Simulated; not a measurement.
**Cl$_{2}$FHSi: density, localisation and related maps**

```xyz
5

Si    0.0178   -0.0302    0.0032
H     0.0037   -0.0060    1.4581
Cl    1.9303    0.0024   -0.6994
F    -0.7288    1.2631   -0.5501
Cl   -0.9665   -1.6700   -0.6998
```

The calculation used RHF/def2-SVP.

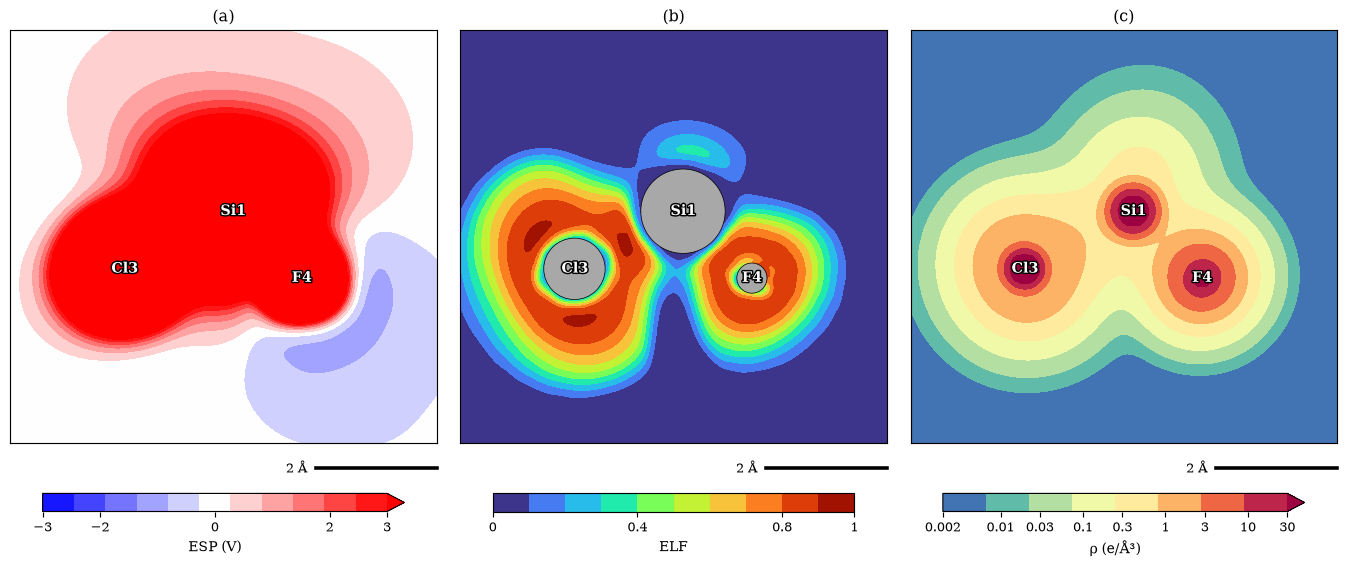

Figure 1. (a) molecular electrostatic potential; (b) electron localisation function; (c) total electron density on the plane of atoms Cl3, Si1 and F4. Grey discs cover the atomic cores in the ELF map.

Q: Read the bonding off the picture.

A: The plane passes through Si, Cl and F nuclei.
Si–F (1.59 Å): the density is about 1.1 e/Å³ at the midpoint; the ELF peaks at about 0.85 in the valence shell of F, 0.6 Å from its nucleus, and is about 0.45 at the midpoint.
Si–Cl (2.04 Å): ρ at the midpoint is about 0.93 e/Å³; the ELF peaks at about 0.90 between the atoms: a polar covalent bond.
The ELF also peaks beside Cl3 and F4, away from the bonds: lone-pair regions.
In this plane, outside the dense part of the molecule, the potential is most negative (−1.0 V) near F4.

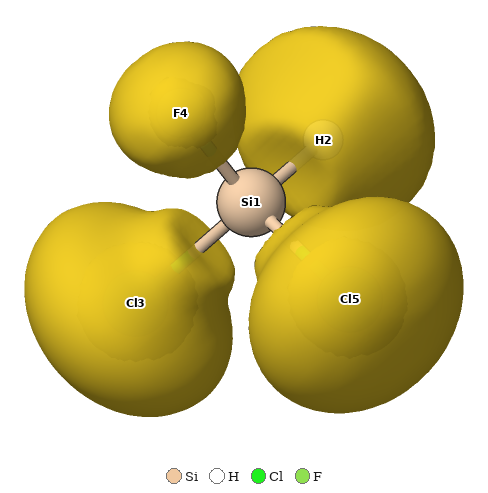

Figure 2. Isosurface of the ELF at 0.75 (yellow), seen at an oblique angle. Core shells and regions of very low density are left out.

Q: What do the ELF domains correspond to?

A: At this value the surface marks out one region around a hydrogen nucleus, two regions on Cl in which the atom's valence shell and bonds are merged and one region wrapped around F (its lone pairs, merged into a ring or cap).

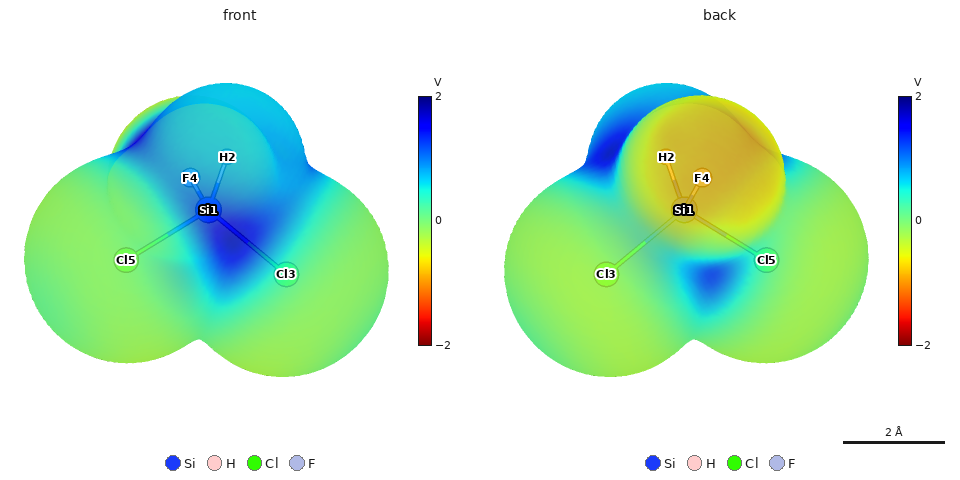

Figure 3. The electrostatic potential painted on the density surface at 0.001 e/bohr³, seen from the front and from behind; the colour scale runs from red (negative) to blue (positive).

Q: Which sites attract a positive test charge, and which a negative one?

A: A positive charge is drawn to the negative regions and a negative charge to the positive ones. The most negative region (about −0.9 V) lies over F4, the most positive (about +1.7 V) over Si1.

The run behind this (5 atoms in its input) needed 4.5 s of wall time on 2 threads of Arm Neoverse V1, with a peak memory of 0.12 GiB. Command: `dft run input.yaml --threads 2 --pin off --max-ram 3072MiB --backend cpu --events-out ev --progress --plain --runs-dir out`. The host was shared with other jobs. The program was a development build.
